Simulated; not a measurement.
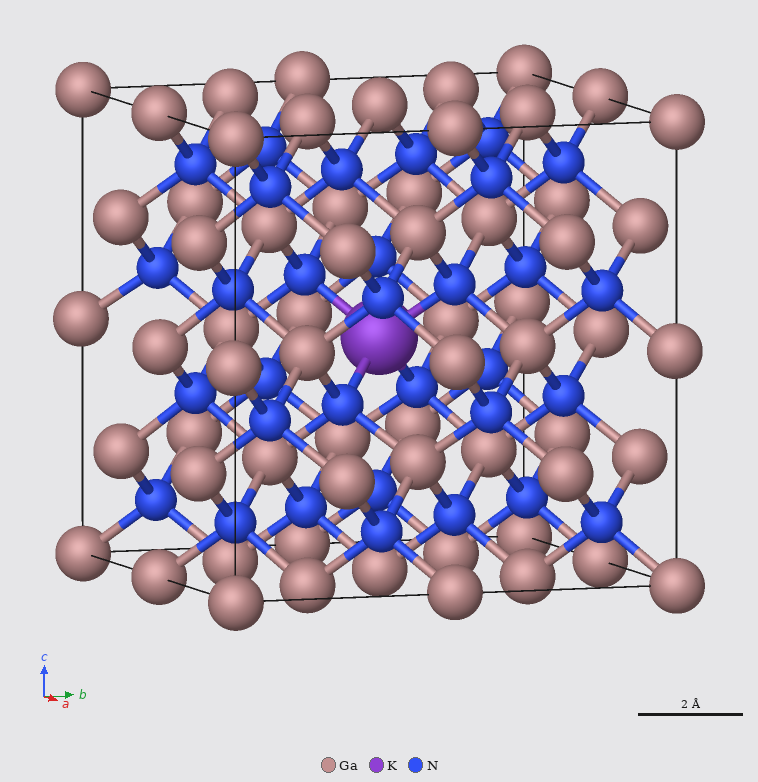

The input geometry (ball-and-stick view of the cell of the calculation, seen slightly off an axis). Near neighbours in the crystal (not all of them lie inside the picture): Ga has 4 N at 1.86 to 2.03 Å; K has 4 N at 1.94 to 2.01 Å; N has 4 Ga at 1.86 to 2.03 Å; N has 3 Ga at 1.89 to 1.96 Å and 1 K at 1.94 to 2.01 Å.

Ga31KN32 (charge −2): geometry relaxation (part 1 of 2)

System: Ga31KN32 (defect cell, 64 atoms in the cell, total charge −2).
Method: DFT, PBEsol, PAW, plane waves.

### The program's output
```
Pseudopotentials: kind: paw
Functional definition: PBEsol
  exchange = pbesol_x
  correlation = pbesol_c
Crystal: 64 atoms, lattice volume = 728.087 Å³
Basis set: ecut = 420 eV, 14147 PW (Γ), exchange–correlation on 128×128×128 points (8 copies of the dense FFT grid, shifted against one another)
Bands: 351, of which v1, the nominal top of the filled ones, is band 287 counted from 1 (286 counted from 0)
Symmetry: 1 space group operations
k-points: 1
Non-local potential: Ga, projectors of the file, l = 0: 2, l = 1: 2, l = 2: 3, l = 3: 1
Non-local potential: K, projectors of the file, l = 0: 3, l = 1: 2, l = 2: 2
Non-local potential: N, projectors of the file, l = 0: 2, l = 1: 2, l = 2: 1
PAW form: soft (Blöchl's): semilocal exchange-correlation on the pseudo side does not see the compensation charge
PAW frozen core: Ga, regenerated for the run's functional, and the local potential with it (the file was generated under x = pbe(κ = 0.804, μ = 0.2195149727645171), c = pbe(β = 0.06672455060314922))
PAW frozen core: K, regenerated for the run's functional, and the local potential with it (the file was generated under x = pbe(κ = 0.804, μ = 0.2195149727645171), c = pbe(β = 0.06672455060314922))
PAW frozen core: N, regenerated for the run's functional, and the local potential with it (the file was generated under x = pbe(κ = 0.804, μ = 0.2195149727645171), c = pbe(β = 0.06672455060314922))
PAW one-centre angular grid: Ga, 590 points (default); XC on 64 Gauss nodes
PAW one-centre angular grid: K, 110 points (default); XC on 64 Gauss nodes
PAW one-centre angular grid: N, 110 points (default); XC on 64 Gauss nodes
Initial density: superposition of atomic densities (neutral atoms scaled as one to the charged cell's electrons: chi_scale 0, normalization atom), corrected by the library's trained network
Initial wavefunctions: pseudopotential atomic-orbital guess
Functional: x = pbesol(κ = 0.804, μ = 0.12345679012345678), c = pbesol(β = 0.046)
SCF iter   1: F=—  HF=-129672.187454 eV  |F-HF|=—  |Δ(HF+E_count)|=         —  Δρ=2.34e-2  dr2=2.87e0  ethr=1.77e-3  ⟨swp⟩=7.0  Hψ=1275  notcnv=0  defer=1
preconditioner: auto → Resta (q_TF=auto, 2.622 Å⁻¹)  ε∞=5.2  [insulator: Δε(μ)=1.885 eV  Ē_g=16.148 eV  σ=0.010 eV  W_gap=1.00  n_scr=250 (ndim 8)  ℏωp=33.0 eV  f_vac=0.001  D(μ)=0.00/eV (n_scr^D=0)  ε∞_Penn≈5.2]
SCF iter   2: F=—  HF=-129671.326242 eV  |F-HF|=—  |Δ(HF+E_count)|=   8.61e-1  Δρ=7.91e-3  dr2=5.36e-1  ethr=5.01e-4  ⟨swp⟩=2.0  Hψ=636  notcnv=0  defer=60
SCF iter   3: F=—  HF=-129671.146938 eV  |F-HF|=—  |Δ(HF+E_count)|=   1.79e-1  Δρ=3.14e-3  dr2=9.79e-2  ethr=9.33e-5  ⟨swp⟩=2.0  Hψ=548  notcnv=0  defer=60
SCF iter   4: F=—  HF=-129671.119701 eV  |F-HF|=—  |Δ(HF+E_count)|=   2.72e-2  Δρ=1.23e-3  dr2=1.41e-2  ethr=1.71e-5  ⟨swp⟩=2.0  Hψ=663  notcnv=0  defer=60
SCF iter   5: F=—  HF=-129671.122330 eV  |F-HF|=—  |Δ(HF+E_count)|=   2.63e-3  Δρ=2.81e-4  dr2=5.20e-4  ethr=2.45e-6  ⟨swp⟩=2.0  Hψ=564  notcnv=0  defer=60
SCF iter   6: F=—  HF=-129671.122323 eV  |F-HF|=—  |Δ(HF+E_count)|=   6.95e-6  Δρ=7.88e-5  dr2=4.11e-5  ethr=9.06e-8  ⟨swp⟩=2.0  Hψ=567  notcnv=0  defer=60
SCF iter   7: F=—  HF=-129671.122331 eV  |F-HF|=—  |Δ(HF+E_count)|=   8.02e-6  Δρ=5.74e-5  dr2=1.80e-5  ethr=3.92e-9  ⟨swp⟩=13.0  Hψ=1720  notcnv=0
SCF iter   8: F=-129671.122312 eV  HF=-129671.122314 eV  |F-HF|=1.76e-6  |Δ(HF+E_count)|=   1.69e-5  Δρ=1.17e-5  dr2=1.53e-6  ethr=3.13e-9  ⟨swp⟩=5.0  Hψ=1268  notcnv=0
SCF 1 converged in 8 iterations: F = -129671.122312 eV  dr2 = 1.53e-6
  greatest PAW one-centre occupation: 0.996 electrons in one spin orbital (limit 2), on the Ga atom at site 17 (counted from 0), in its partial waves of l = 2
relax step   1: F+E_penalty+E_count = -129671.12231220 eV  Δ(F+E_penalty+E_count) = +0.000e0 eV  max|allowed force component| = 4.619e0 eV/Å  Δτ_max = 0.0000 Å  (8 SCF iters, dr2 threshold 2.25e-5 eV, accepted)
Initial density: handed on by an earlier stage of this run
Initial wavefunctions: those handed on with the density
iter 1 solved again at ethr=1.36e-4 eV; its pass at ethr=3.10e-3 eV (dr2=7.81e-1 eV) is discarded
SCF iter   1: F=—  HF=-129675.289797 eV  |F-HF|=—  |Δ(HF+E_count)|=         —  Δρ=1.30e-2  dr2=7.74e-1  ethr=1.36e-4  ⟨swp⟩=1.0  Hψ=1226  notcnv=0  defer=56
preconditioner: auto → Resta (q_TF=auto, 2.622 Å⁻¹)  ε∞=5.0  [insulator: Δε(μ)=2.022 eV  Ē_g=16.525 eV  σ=0.010 eV  W_gap=1.00  n_scr=250 (ndim 8)  ℏωp=33.0 eV  f_vac=0.001  D(μ)=0.00/eV (n_scr^D=0)  ε∞_Penn≈5.0]
SCF iter   2: F=—  HF=-129675.131148 eV  |F-HF|=—  |Δ(HF+E_count)|=   1.59e-1  Δρ=5.67e-3  dr2=1.32e-1  ethr=1.35e-4  ⟨swp⟩=2.0  Hψ=553  notcnv=0  defer=56
SCF iter   3: F=—  HF=-129675.111378 eV  |F-HF|=—  |Δ(HF+E_count)|=   1.98e-2  Δρ=2.74e-3  dr2=3.27e-2  ethr=2.29e-5  ⟨swp⟩=2.0  Hψ=412  notcnv=0  defer=60
SCF iter   4: F=—  HF=-129675.105637 eV  |F-HF|=—  |Δ(HF+E_count)|=   5.74e-3  Δρ=4.11e-4  dr2=1.31e-3  ethr=5.69e-6  ⟨swp⟩=2.0  Hψ=553  notcnv=0  defer=60
SCF iter   5: F=—  HF=-129675.105375 eV  |F-HF|=—  |Δ(HF+E_count)|=   2.62e-4  Δρ=1.78e-4  dr2=2.47e-4  ethr=2.28e-7  ⟨swp⟩=2.0  Hψ=577  notcnv=0  defer=60
SCF iter   6: F=-129675.105316 eV  HF=-129675.105334 eV  |F-HF|=1.74e-5  |Δ(HF+E_count)|=   4.14e-5  Δρ=6.72e-5  dr2=3.01e-5  ethr=1.74e-8  ⟨swp⟩=11.0  Hψ=1779  notcnv=0
SCF 2 converged in 6 iterations: F = -129675.105316 eV  dr2 = 3.01e-5
relax step   2: F+E_penalty+E_count = -129675.10531632 eV  Δ(F+E_penalty+E_count) = -3.983e0 eV  max|allowed force component| = 2.044e0 eV/Å  Δτ_max = 0.1951 Å  (6 SCF iters, dr2 threshold 1.00e-4 eV, accepted)
SCF iter   1: F=—  HF=-129676.528318 eV  |F-HF|=—  |Δ(HF+E_count)|=         —  Δρ=1.09e-2  dr2=6.22e-1  ethr=1.07e-3  ⟨swp⟩=4.0  Hψ=828  notcnv=0  defer=56
preconditioner: auto → Resta (q_TF=auto, 2.622 Å⁻¹)  ε∞=5.0  [insulator: Δε(μ)=2.238 eV  Ē_g=16.541 eV  σ=0.010 eV  W_gap=1.00  n_scr=250 (ndim 8)  ℏωp=33.0 eV  f_vac=0.002  D(μ)=0.00/eV (n_scr^D=0)  ε∞_Penn≈5.0]
relax step   3: F+E_penalty+E_count = -129676.36227853 eV  Δ(F+E_penalty+E_count) = -1.257e0 eV  max|allowed force component| = 1.458e-1 eV/Å  Δτ_max = 0.1884 Å  (6 SCF iters, dr2 threshold 1.00e-4 eV, accepted)
preconditioner: auto → Resta (q_TF=auto, 2.622 Å⁻¹)  ε∞=5.0  [insulator: Δε(μ)=2.184 eV  Ē_g=16.538 eV  σ=0.010 eV  W_gap=1.00  n_scr=250 (ndim 8)  ℏωp=33.0 eV  f_vac=0.002  D(μ)=0.00/eV (n_scr^D=0)  ε∞_Penn≈5.0]
SCF 4 converged in 7 iterations: F = -129676.355404 eV  dr2 = 2.06e-7
  greatest PAW one-centre occupation: 0.996 electrons in one spin orbital (limit 2), on the Ga atom at site 18 (counted from 0), in its partial waves of l = 2
relax step   4: F+E_penalty+E_count = -129676.35540356 eV  Δ(F+E_penalty+E_count) = +6.875e-3 eV  max|allowed force component| = 5.493e-1 eV/Å  Δτ_max = 0.0719 Å  (7 SCF iters, dr2 threshold 1.33e-6 eV, rejected (line search))
SCF iter   1: F=—  HF=-129676.383409 eV  |F-HF|=—  |Δ(HF+E_count)|=         —  Δρ=1.80e-3  dr2=2.66e-2  ethr=4.56e-5  ⟨swp⟩=3.0  Hψ=711  notcnv=0  defer=60
preconditioner: auto → Resta (q_TF=auto, 2.622 Å⁻¹)  ε∞=5.0  [insulator: Δε(μ)=2.116 eV  Ē_g=16.537 eV  σ=0.010 eV  W_gap=1.00  n_scr=250 (ndim 8)  ℏωp=33.0 eV  f_vac=0.002  D(μ)=0.00/eV (n_scr^D=0)  ε∞_Penn≈5.0]
SCF iter   2: F=—  HF=-129676.377506 eV  |F-HF|=—  |Δ(HF+E_count)|=   5.90e-3  Δρ=8.14e-4  dr2=4.44e-3  ethr=4.63e-6  ⟨swp⟩=2.0  Hψ=514  notcnv=0  defer=60
SCF iter   3: F=—  HF=-129676.376357 eV  |F-HF|=—  |Δ(HF+E_count)|=   1.15e-3  Δρ=2.88e-4  dr2=8.24e-4  ethr=7.73e-7  ⟨swp⟩=2.0  Hψ=578  notcnv=0  defer=60
SCF iter   4: F=—  HF=-129676.376158 eV  |F-HF|=—  |Δ(HF+E_count)|=   1.99e-4  Δρ=8.56e-5  dr2=6.29e-5  ethr=1.44e-7  ⟨swp⟩=2.0  Hψ=578  notcnv=0  defer=60
SCF iter   5: F=—  HF=-129676.377548 eV  |F-HF|=—  |Δ(HF+E_count)|=   1.39e-3  Δρ=3.70e-5  dr2=9.70e-6  ethr=1.10e-8  ⟨swp⟩=2.0  Hψ=578  notcnv=0  defer=60
SCF iter   6: F=—  HF=-129676.377547 eV  |F-HF|=—  |Δ(HF+E_count)|=   1.65e-6  Δρ=1.40e-5  dr2=1.19e-6  ethr=1.69e-9  ⟨swp⟩=2.0  Hψ=575  notcnv=0  defer=60
SCF iter   7: F=—  HF=-129676.377547 eV  |F-HF|=—  |Δ(HF+E_count)|=   3.86e-7  Δρ=4.35e-6  dr2=1.45e-7  ethr=2.08e-10  ⟨swp⟩=2.0  Hψ=578  notcnv=0  defer=60
SCF iter   8: F=-129676.377547 eV  HF=-129676.377547 eV  |F-HF|=1.91e-8  |Δ(HF+E_count)|=   3.12e-8  Δρ=1.96e-6  dr2=2.60e-8  ethr=1.74e-11  ⟨swp⟩=12.0  Hψ=1607  notcnv=0
SCF 5 converged in 8 iterations: F = -129676.377547 eV  dr2 = 2.60e-8
  greatest PAW one-centre occupation: 0.996 electrons in one spin orbital (limit 2), on the Ga atom at site 10 (counted from 0), in its partial waves of l = 2
relax step   5: F+E_penalty+E_count = -129676.37754723 eV  Δ(F+E_penalty+E_count) = -1.527e-2 eV  max|allowed force component| = 3.480e-2 eV/Å  Δτ_max = 0.0170 Å  (8 SCF iters, accepted)
SCF iter   1: F=—  HF=-129676.377269 eV  |F-HF|=—  |Δ(HF+E_count)|=         —  Δρ=5.06e-4  dr2=1.11e-3  ethr=3.32e-6  ⟨swp⟩=3.0  Hψ=708  notcnv=0  defer=60
preconditioner: auto → Resta (q_TF=auto, 2.622 Å⁻¹)  ε∞=5.0  [insulator: Δε(μ)=2.171 eV  Ē_g=16.534 eV  σ=0.010 eV  W_gap=1.00  n_scr=250 (ndim 8)  ℏωp=33.0 eV  f_vac=0.002  D(μ)=0.00/eV (n_scr^D=0)  ε∞_Penn≈5.0]
SCF iter   2: F=—  HF=-129676.377056 eV  |F-HF|=—  |Δ(HF+E_count)|=   2.13e-4  Δρ=2.54e-4  dr2=2.45e-4  ethr=1.93e-7  ⟨swp⟩=2.0  Hψ=660  notcnv=0  defer=60
SCF iter   3: F=—  HF=-129676.376992 eV  |F-HF|=—  |Δ(HF+E_count)|=   6.34e-5  Δρ=7.99e-5  dr2=4.74e-5  ethr=4.27e-8  ⟨swp⟩=2.0  Hψ=549  notcnv=0  defer=60
SCF iter   4: F=—  HF=-129676.378409 eV  |F-HF|=—  |Δ(HF+E_count)|=   1.42e-3  Δρ=1.92e-5  dr2=3.00e-6  ethr=8.25e-9  ⟨swp⟩=2.0  Hψ=548  notcnv=0  defer=60
SCF iter   5: F=—  HF=-129676.378408 eV  |F-HF|=—  |Δ(HF+E_count)|=   2.71e-7  Δρ=8.55e-6  dr2=5.21e-7  ethr=5.23e-10  ⟨swp⟩=2.0  Hψ=578  notcnv=0  defer=60
SCF iter   6: F=-129676.378408 eV  HF=-129676.378408 eV  |F-HF|=1.64e-8  |Δ(HF+E_count)|=   9.76e-8  Δρ=2.88e-6  dr2=6.36e-8  ethr=1.74e-11  ⟨swp⟩=10.0  Hψ=1676  notcnv=0
SCF 6 converged in 6 iterations: F = -129676.378408 eV  dr2 = 6.36e-8
relax step   6: F+E_penalty+E_count = -129676.37840813 eV  Δ(F+E_penalty+E_count) = -8.609e-4 eV  max|allowed force component| = 2.484e-2 eV/Å  Δτ_max = 0.0095 Å  (6 SCF iters, accepted)
```

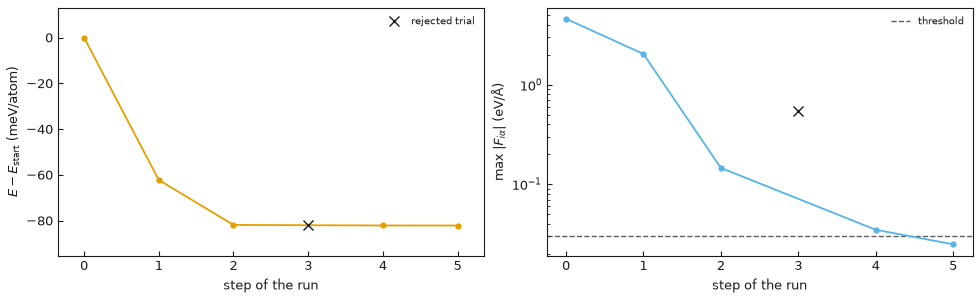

Progress of the relaxation, step by step (the first geometry is step 0 here and step 1 in the log).

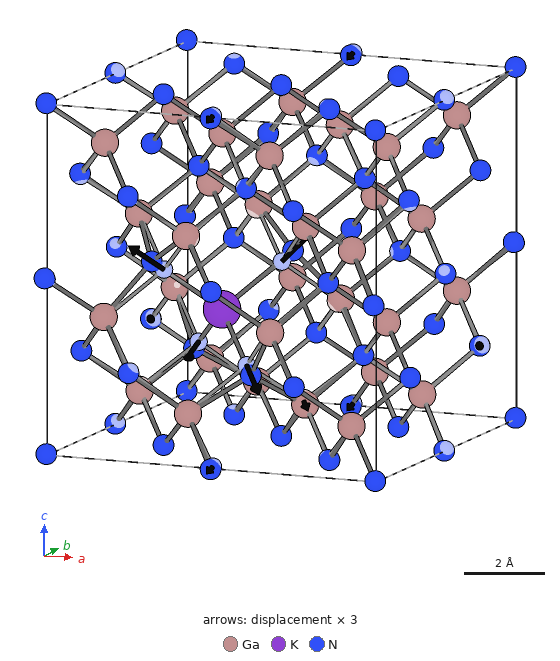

Start (faint) and end (solid) with the displacements as black arrows, magnified 3 times (ball-and-stick view of the cell of the calculation (origin shifted), seen slightly off an axis). The energy falls by 82.1 meV per atom in 5 geometry steps. The largest force component goes from 4.6 to 0.025 eV/Å. The line search rejected the trial step at point 3 (counted from 0) and went back. The atom that moves furthest is N40 (0.40 Å). By element the largest moves are N 0.40 Å, Ga 0.11 Å, K 0.02 Å. The cell stays as it was. Among the contacts that change: K32–N40 1.952 → 2.361 Å, K32–N42 1.937 → 2.343 Å, K32–N51 1.986 → 2.344 Å, K32–N61 2.014 → 2.346 Å. Among the angles that change: N35–Ga18–N51 110.6° → 99.9°, Ga9–N42–K32 109.4° → 98.9°, Ga29–N42–K32 109.9° → 99.3°. (Atoms are counted from 1 in the order of the input.)

```
SCF converged after 6 iterations
Free energy (F): -129676.378408 eV
Harris-Foulkes:  -129676.378408 eV  (|F-HF|=1.64e-8)
Internal energy: -129676.378408 eV  (E = F + TS)
E sigma→0 (E₀):  -129676.378408 eV
Fermi energy:    11.437246 eV
--- Per-component energies (eV) ---
  E_band       = -215.500907
  E_kinetic    = 8088.209018
  E_local      = -61503.354703  (includes V_loc(G=0)·N_el)
  E_nonlocal   = 14805.949286
  E_hartree    = 28205.269771
  E_xc         = -4182.384833
  E_vxc        = -4429.495060  (∫ρ·V_xc dr)
  E_paw        = -65234.788032  (= ΣΔE_a)
  E_vpaw       = -13587.355441  (= ΣTr[D̂ρ^β])
  E_aug_tail   = 0.002724  (compensation charges beyond the density's cutoff)
  E_ewald      = -49883.040999
  E_core_change = 27.759360  (= ΣΔE_core)
  E_smearing   = -0.000000  (= −TS)
  E_closure    = -0.000000  (closes the sum)
  E_deformation_potential = -36.402965  (in the stress; not in F)
  Σ components = -129676.378408   (vs F -129676.378408, Δ=0.00e0)
--- Forces (eV/Å), atoms counted from 1 ---
  atom   1  Ga     0.00166036    -0.00003565    -0.00193336
  atom   2  Ga    -0.00046817     0.00139211     0.00183558
  atom   3  Ga     0.00086832     0.00059683     0.00095615
  atom   4  Ga     0.00115271     0.00068389     0.00154527
  atom   5  Ga    -0.00115054    -0.00110237     0.00165908
  atom   6  Ga     0.00041234    -0.00103675     0.00310882
  atom   7  Ga    -0.00080634     0.00154708    -0.00195230
  atom   8  Ga     0.00000112    -0.00244807     0.00068036
  atom   9  Ga    -0.00502061    -0.00476405     0.00007112
  atom  10  Ga    -0.00205730     0.00160902    -0.00231699
  atom  11  Ga     0.00177101    -0.00095539     0.00024126
  atom  12  Ga     0.00110076    -0.00226898    -0.00330091
  atom  13  Ga    -0.00219229     0.00130406     0.00313284
  atom  14  Ga     0.00084254    -0.00057601     0.00093226
  atom  15  Ga     0.00452692     0.00445452     0.00042019
  atom  16  Ga     0.00029941     0.00096251    -0.00219200
  atom  17  Ga    -0.00224421    -0.00237281     0.00168775
  atom  18  Ga    -0.00380710    -0.00259093    -0.00356400
  atom  19  Ga    -0.00026036     0.00151448     0.00103547
  atom  20  Ga     0.00080958    -0.00352676    -0.00170784
  atom  21  Ga     0.00139709     0.00164787    -0.00103275
  atom  22  Ga     0.00075947     0.00209538    -0.00035241
  atom  23  Ga     0.00276793     0.00058380     0.00363795
  atom  24  Ga     0.00401720    -0.00068382    -0.00224218
  atom  25  Ga    -0.00186623    -0.00287175    -0.00086839
  atom  26  Ga    -0.00079072    -0.00100805    -0.00322396
  atom  27  Ga     0.00173684     0.00112041    -0.00003917
  atom  28  Ga    -0.00121442    -0.00343579    -0.00192049
  atom  29  Ga    -0.00142229    -0.00046740     0.00074582
  atom  30  Ga     0.00260628     0.00217923    -0.00202870
  atom  31  Ga    -0.00178397     0.00177617     0.00307464
  atom  32  K     -0.00271180    -0.01330119    -0.02484255
  atom  33  N     -0.00016202     0.00170797    -0.00031755
  atom  34  N     -0.00223570    -0.00067998    -0.00035524
  atom  35  N     -0.00621703     0.00199790    -0.00076293
  atom  36  N      0.00119231     0.00044878    -0.00064969
  atom  37  N      0.00069106     0.00220069     0.00080895
  atom  38  N      0.00450363    -0.00533081    -0.00104569
  atom  39  N      0.00213426     0.00352566    -0.00298888
  atom  40  N      0.01711092     0.01473814     0.01785016
  atom  41  N     -0.00393096    -0.00020974    -0.00335758
  atom  42  N     -0.00028507    -0.00389999     0.00898196
  atom  43  N     -0.00229934     0.00693438    -0.00190835
  atom  44  N     -0.00116649    -0.00356661    -0.00482303
  atom  45  N     -0.00053989    -0.00032460     0.00162535
  atom  46  N      0.00143232    -0.00408554    -0.00103213
  atom  47  N     -0.00181942    -0.00191199     0.00191309
  atom  48  N      0.00213235     0.00175451    -0.00106044
  atom  49  N      0.00200851    -0.00142772    -0.00389537
  atom  50  N     -0.00186267     0.00480776    -0.00259930
  atom  51  N      0.00536695    -0.00227471     0.01486821
  atom  52  N      0.00010608     0.00076330    -0.00175361
  atom  53  N      0.00055821    -0.00094327     0.00089889
  atom  54  N     -0.00067281    -0.00070832    -0.00008280
  atom  55  N     -0.00095601    -0.00392693    -0.00412338
  atom  56  N      0.00315752    -0.00321843     0.00213826
  atom  57  N     -0.00019625    -0.00087762    -0.00415664
  atom  58  N      0.00074392     0.00462811    -0.00020152
  atom  59  N      0.00317049    -0.00140618     0.00084616
  atom  60  N     -0.00148970     0.00221766    -0.00005581
  atom  61  N     -0.01476147     0.01497341     0.01740349
  atom  62  N     -0.00165397    -0.00163475    -0.00149805
  atom  63  N      0.00163511    -0.00376242    -0.00238497
  atom  64  N     -0.00460031    -0.00057512     0.00053498
```

A run of the PBEsol relaxation behind this (64 atoms in its input) took 4.7 s on one NVIDIA GB200 GPU, with 8 threads of Arm Neoverse V2. Launch command: `dft run in.yaml --threads 8 --pin off --max-ram 118750MiB --runs-dir r --events-out ev --progress --plain --backend cuda --devices 0, --max-vram 170GiB`. The host was shared, so the time is rough. The program was a development build.
